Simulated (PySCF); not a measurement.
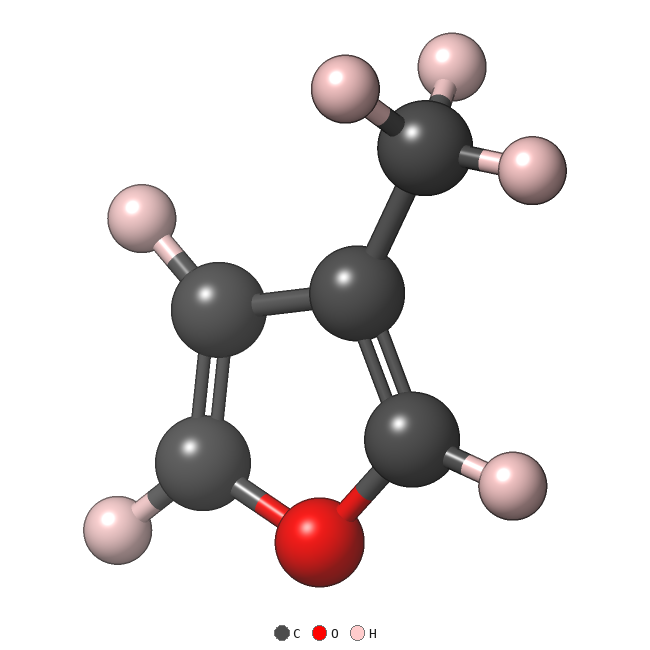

Ball-and-stick drawing of a structure. Double and triple bonds are drawn as two and three sticks.

Count the atoms of each element.

C5H6O, 12 atoms: 5 carbon, 6 hydrogen and 1 oxygen.

Describe its rings.

Independent rings (smallest set): 1 of 5 members, 1 of them aromatic.

What is the point group of this geometry?

Cs.

How many bonds of each kind are drawn?

6 C–H, 4 C–C, 2 C–O.

More results for the same structure follow; atom numbers are the same in all pictures, views and colours differ. The geometry was computed by an optimisation with PBE0-D3(BJ)/def2-SVP. No frequency run is at hand to confirm it as a minimum.

Geometry

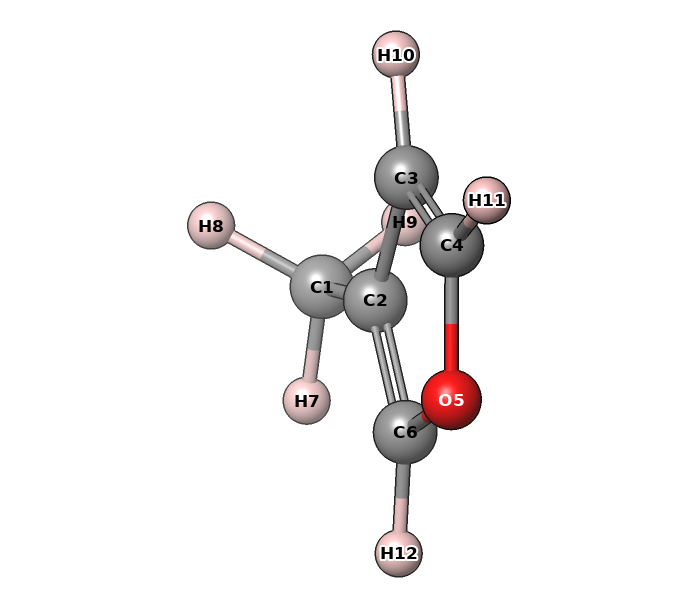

C1 lies behind C2. The molecule seen a little off the C2–C1 bond, C2 in front. Depth is shown by fading: the farther an atom, the more it takes the colour of the background. No frequency run is at hand to confirm it as a minimum.

What is the torsion angle C3–C2–C1–H7? The sign is positive where the front bond must turn clockwise to cover the back bond.

−179°, antiperiplanar (anti).

Excitation

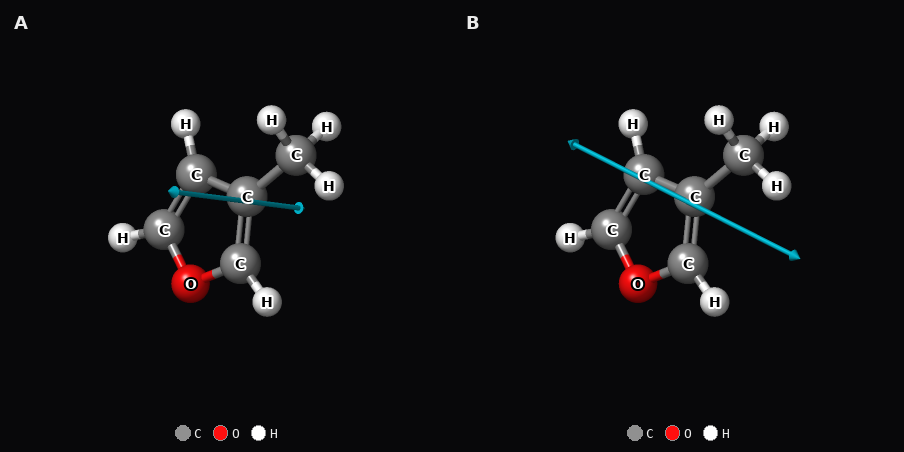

The double arrows show the directions of two transition dipoles from the ground state (lengths mean nothing). No frequency run is at hand to confirm it as a minimum. Method: TDDFT ωB97X-D/def2-SVPD, vertical, IEF-PCM acetone (non-equilibrium linear response), core orbitals frozen in the response (PySCF 2.14.0).

One belongs to singlet state 1 and one to singlet state 5. Which is which?

A: state 5, 7.73 eV (160 nm), oscillator strength 0.058, mainly HOMO → LUMO+4 (weight 0.68).
B: state 1, 6.15 eV (202 nm), oscillator strength 0.19, mainly HOMO → LUMO (weight 0.97).

Quadrupole coupling

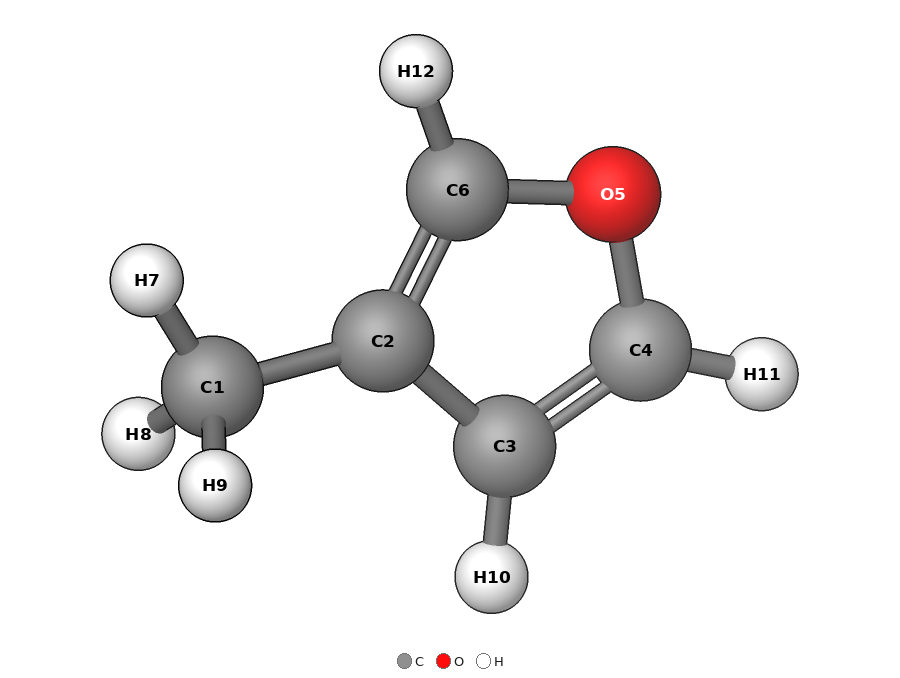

No frequency run is at hand to confirm it as a minimum. Electric field gradients from the ground-state density, PBE0/pcSseg-1 in acetone (IEF-PCM) (PySCF 2.14.0), non-relativistic apart from any core potentials.

Give the largest field-gradient component, the quadrupole coupling constant and the asymmetry for 17O at O5 (Q = −25.6 mb), 2H at H7 (Q = 2.86 mb), 2H at H8 (Q = 2.86 mb), 2H at H10 (Q = 2.86 mb), 2H at H11 (Q = 2.86 mb).

| atom | V_zz (a.u.) | e²qQ/h (MHz) | η |
| --- | --- | --- | --- |
| O5 | 1.425 | −8.57 | 0.03 |
| H7 | 0.292 | 0.196 | 0.04 |
| H8 | 0.289 | 0.194 | 0.02 |
| H10 | 0.314 | 0.211 | 0.07 |
| H11 | 0.309 | 0.208 | 0.11 |

Charges

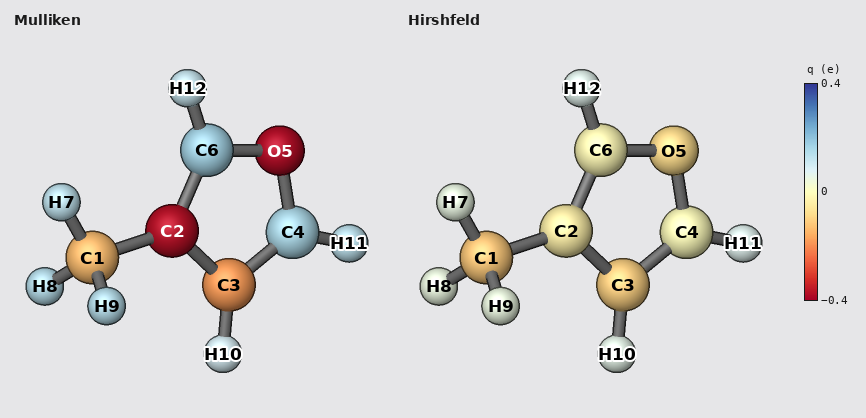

Atomic charges of one calculation by 2 schemes, on one colour scale. No frequency run is at hand to confirm it as a minimum. Method: PBE0/pcSseg-1 in acetone (IEF-PCM) (PySCF 2.14.0).

Which scheme gives the most polar picture (largest mean size of the charges)?

The Mulliken charges are the largest in size here.

On which atom do the schemes disagree most?

On C2 (from −0.37 to −0.03 e).

List the charges (e), one line for each set of equivalent atoms.

```
  atom  Mulliken  Hirshfeld
    C1     −0.13      −0.11
    C2     −0.37      −0.03
    C3     −0.18      −0.10
    C4      0.15       0.00
    O5     −0.38      −0.08
    C6      0.17      −0.01
    H7      0.13       0.05
H8, H9      0.14       0.05
   H10      0.09       0.06
   H11      0.13       0.07
   H12      0.11       0.07
```

Mulliken values depend strongly on the basis set and can even reverse the polarity of a bond.

Wall times with 12 atoms in the input: PBE0/pcSseg-1 NMR shielding, 10 s; TDDFT wB97X-D/def2-SVPD, 17 s; PBE0-D3(BJ)/def2-SVP geometry optimisation, 20 s. They ran on one thread of Arm Neoverse V1. The times give a sense of scale, and aren't a controlled comparison. The hosts were shared with other jobs, which can slow a run.
